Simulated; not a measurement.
C3H5Cl2In (SMILES C=C[CH2][In]([Cl])[Cl])

```xyz
11

C    -0.0665   -0.8334   -1.5693
C    -0.3687   -1.2220   -0.3393
C    -0.2607   -0.4289    0.9178
In    0.4503    1.5856    0.7597
Cl    1.1424    2.8032   -1.0933
Cl    0.6085    2.8873    2.6846
H    -0.1876   -1.5058   -2.4103
H     0.3113    0.1606   -1.7929
H    -0.7424   -2.2368   -0.1987
H     0.4073   -0.9141    1.6376
H    -1.2287   -0.3527    1.4244
```

Geometry: PBE0-D4/def2-TZVP; core potentials replace the inner electrons of In.

These are results of an electronic-structure code, RKS PBE0-D4/def2-TZVPP, not measurements.

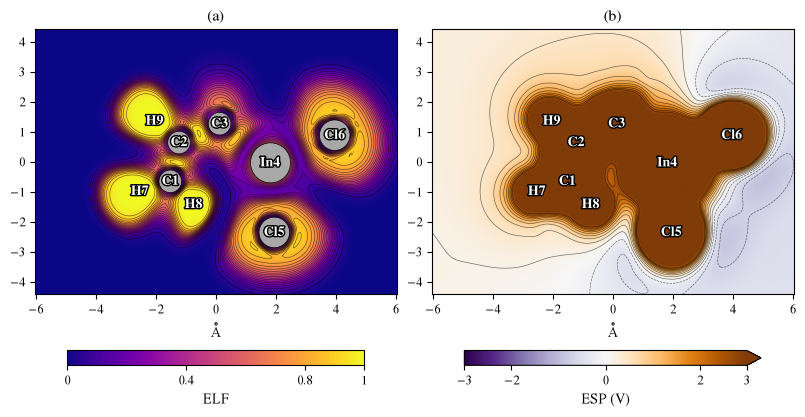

Figure 1. (a) ELF; (b) electrostatic potential on the plane of atoms C2, C3 and In4. Grey discs cover the atomic cores in the ELF map.

Q: Interpret the plot.

A:
- Atoms in the plane: C, In, Cl and H.
- C–C (1.32 Å): the ELF peaks at about 0.95 between the atoms: a multiple bond.
- C–In (2.14 Å): the ELF peaks at about 0.90 in the valence shell of C, 0.7 Å from its nucleus, and drops to about 0.20 between the two atoms.
- In–Cl (2.32 Å): the ELF peaks at about 0.80 in the valence shell of Cl, 0.8 Å from its nucleus, and drops to about 0.15 between the two atoms.
- C–H (1.08 Å): the ELF climbs to about 1 towards the hydrogen, as it does in any bond to H (a covalent bond by its length).
- C–C (1.49 Å): the ELF peaks at about 0.95 between the atoms, as expected for a covalent bond.
- The ELF also peaks beside Cl5 and Cl6, away from the bonds: lone-pair regions.
- In this plane, outside the dense part of the molecule, the potential is most negative (−0.9 V) near Cl6.

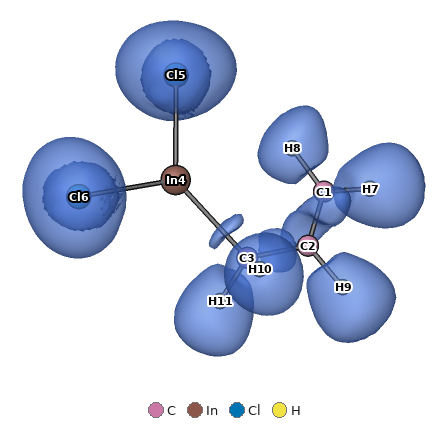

Figure 2. Isosurface of the ELF at 0.8 (blue), seen at a tilt. Only the valence region is drawn (cores and ρ < 0.01 e/Å³ removed).

Q: Describe the localisation domains.

A: At this value the surface marks out two regions between bonded C–C atoms (shared pairs), five regions around hydrogen nuclei, one lobe of the valence shell of C pointing towards In (polar bonds) and two regions wrapped around Cl (the valence shell of each).

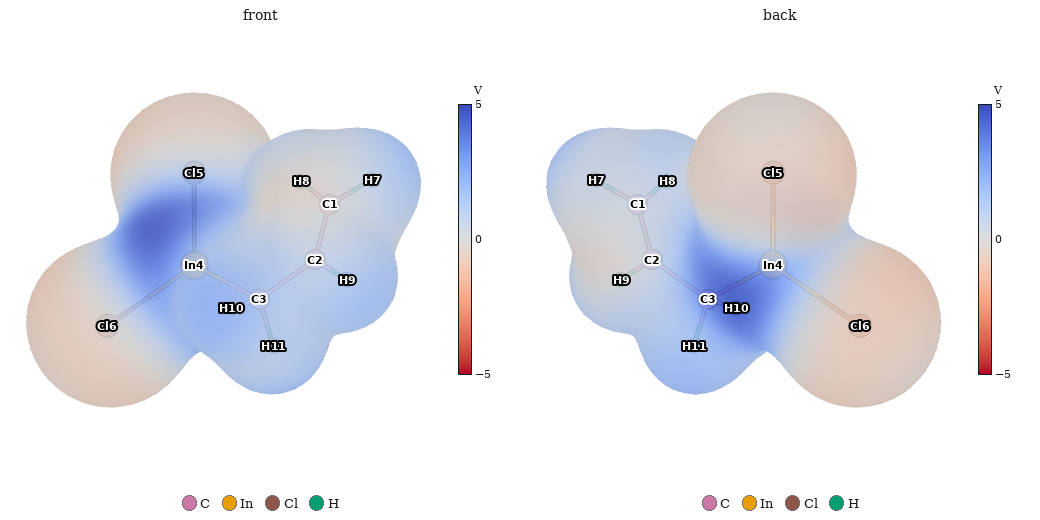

Figure 3. The molecular electrostatic potential painted on the density surface at 0.004 e/bohr³, seen from the front and from behind; red is negative and blue positive.

Q: Where is the surface potential most negative and most positive?

A: The most negative region (about −0.9 V) lies over Cl6, the most positive (about +4.4 V) over In4.

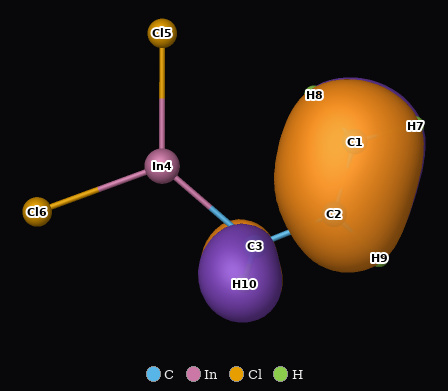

Figure 4. The HOMO at ±0.08 Å⁻³ᐟ² (orange and purple are the two phases), seen across its widest extent.

Q: What is the character of this orbital?

A: By Hirshfeld shares it lies mainly on C1 (about 40 %), C2 (about 35 %) and C3 (about 5 %); π-bonding across C1–C2. Its energy is −8.07 eV.

Cost: a run of the PBE0-D4/def2-TZVPP single point behind this (11 atoms in its input) took 7 s on 4 threads of Arm Neoverse V2. The command was `dft run in.yaml --threads 4 --pin off --events-out ev --progress --plain --max-ram 11315MiB`. The host was shared, so the time is rough. The program was a development build.
